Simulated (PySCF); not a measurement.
**Br: atomic calculation**

System: Br, configuration 1s2 2s2 2p6 3s2 3p6 3d10 4s1 4p5 5s1, multiplicity 4.
Method: unrestricted LC-wPBE, def2-QZVPPD, non-relativistic, point nucleus (PySCF).

Input:
```python
from pyscf import gto, scf, dft, mp, cc
import basis_set_exchange as bse
mol = gto.M(atom="Br 0 0 0", charge=0, spin=3, symmetry="D2h",
            basis=gto.basis.parse(bse.get_basis("def2-QZVPPD", elements=["Br"], fmt="nwchem")))
mf = dft.UKS(mol, xc="LC_WPBE")
mf.irrep_nelec = {'Ag': (7, 5), 'B1g': (1, 1), 'B2g': (1, 1), 'B3g': (1, 1), 'B1u': (3, 3), 'B2u': (3, 3), 'B3u': (3, 2)}
mf.kernel()
```

The script is an equivalent of what the driver set up; the driver started from orbitals of its own, so the log can be shorter than this script's would be, and it computed the properties (radii, ⟨L²⟩, response) afterwards. It held the occupations shell by shell, which the script's counts by irreducible representation don't always enforce.

Hardware: 1 CPU thread, shared host.

Output (extracts):
```
damping factor = 0
level_shift factor = 0
DIIS = <class 'pyscf.scf.diis.CDIIS'>
diis_start_cycle = 1
diis_space = 10
diis_damp = 0
SCF conv_tol = 1e-09
SCF conv_tol_grad = None
number electrons alpha = 19  beta = 16
XC functionals = LC_WPBE
    O. A. Vydrov and G. E. Scuseria.,  J. Chem. Phys. 125, 234109 (2006)
cycle= 1 E= -2573.03585706942  delta_E= -0.0207  |g|= 0.121  |ddm|= 0.295
cycle= 2 E= -2573.03657368959  delta_E= -0.000717  |g|= 0.0899  |ddm|= 0.0862
cycle= 3 E= -2573.03719210858  delta_E= -0.000618  |g|= 0.00673  |ddm|= 0.0253
cycle= 4 E= -2573.03724023501  delta_E= -4.81e-05  |g|= 0.00195  |ddm|= 0.0358
cycle= 5 E= -2573.03725725885  delta_E= -1.7e-05  |g|= 0.000954  |ddm|= 0.0232
cycle= 6 E= -2573.03726699687  delta_E= -9.74e-06  |g|= 0.000472  |ddm|= 0.0211
cycle= 7 E= -2573.03727074001  delta_E= -3.74e-06  |g|= 6.72e-05  |ddm|= 0.0161
cycle= 8 E= -2573.03727076583  delta_E= -2.58e-08  |g|= 1.34e-05  |ddm|= 0.00157
cycle= 9 E= -2573.03727076621  delta_E= -3.87e-10  |g|= 2.03e-06  |ddm|= 0.000451
converged SCF energy = -2573.03727076621  <S^2> = 3.7521783  2S+1 = 4.001089
```

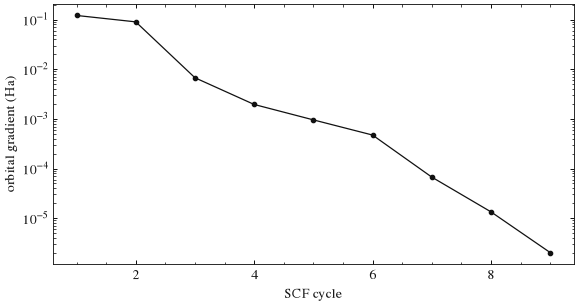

**Figure 1.** Convergence: orbital gradient against the SCF cycle. The residual falls at every step. It goes from 0.12 to 2.0×10⁻⁶ in 9 steps.

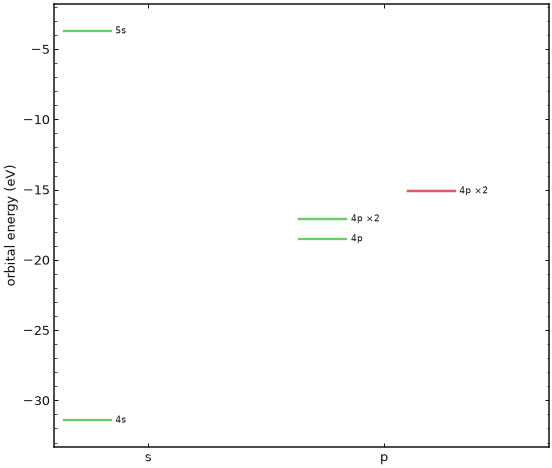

**Figure 2.** Orbital energies of the mean field, from the top down to −31.4 eV, by angular momentum, α spin at the left of each column and β at the right; ×n counts the orbitals under one label. Empty levels that the record names by l alone aren't drawn. The highest filled orbital is 5s α at −3.70 eV, the lowest empty one s β at −19.3 eV.

Results in brief:

- outcome: converged
- total energy: −2573.0373 hartree
- kinetic energy: 2569.2081 hartree
- ⟨S²⟩: 3.752
- ⟨L²⟩: 2.05
- SCF iterations: 9
- CPU time: 4.7 s (integrals apart)

Notes:

The driver held the occupations shell by shell, and empty s levels lie below the filled 4p. This is not the ground configuration of the species.
